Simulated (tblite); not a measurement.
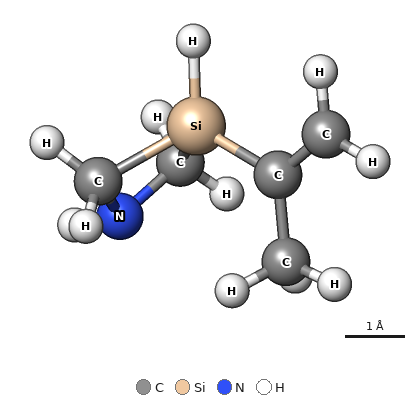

Figure 1. The input geometry (ball-and-stick view, seen at a tilt). Bond lengths as drawn: C–C 1.33 to 1.50 Å, C–H 1.08 to 1.10 Å, C–N 1.46 Å, C–Si 1.89 to 1.92 Å, H–N 1.01 Å and H–Si 1.47 Å.

**C$_{5}$H$_{11}$NSi: relaxed scan**

System: C$_{5}$H$_{11}$NSi, SMILES C=C(C)[SiH]1CNC1.
Method: GFN2-xTB relaxed scan under a harmonic restraint, gas phase (tblite 0.8.0).

The input
```
{"job": {"xc": "GFN2-xTB", "basis": "xTB", "coordinate": [["t", [3, 4, 5, 6], 1]], "kind": "drive"}, "charge": 0, "multiplicity": 1}
C     -2.375227    -1.156425     0.600998
C     -1.382891    -0.413655     0.128642
C     -1.614840     0.638683    -0.911950
Si     0.388385    -0.632145     0.735391
C      1.750010    -0.550524    -0.617257
N      1.940629     0.871463    -0.322533
C      1.377448     0.989128     1.024394
H     -3.393064    -1.038682     0.259992
H     -2.213529    -1.914005     1.348788
H     -2.664007     0.690020    -1.196815
H     -1.300513     1.610631    -0.536404
H     -1.016294     0.427620    -1.796122
H      0.508515    -1.685193     1.750350
H      1.492339    -0.703263    -1.666810
H      2.624659    -1.173746    -0.394087
H      2.895912     1.198510    -0.412402
H      0.853211     1.938197     1.149745
H      2.120498     0.909702     1.827373
```

The first line tells a small driver script what to run in tblite; the rest is the geometry in Å.

Hardware: 1 CPU thread, shared host.

Run as:
```bash
OMP_NUM_THREADS=1 python <driver script> task.json out
```

Output
```
point  coordinate     E/eV
  0     23.800     -568.12439
  1     31.200     -568.09999
  2     38.400     -568.03664
```

Key numbers

- outcome: converged
- wall time: 0.78 s
- peak memory: 0.18 GiB

Hardware used: one thread of Intel Xeon Platinum 8375C. The machine was shared with other jobs.
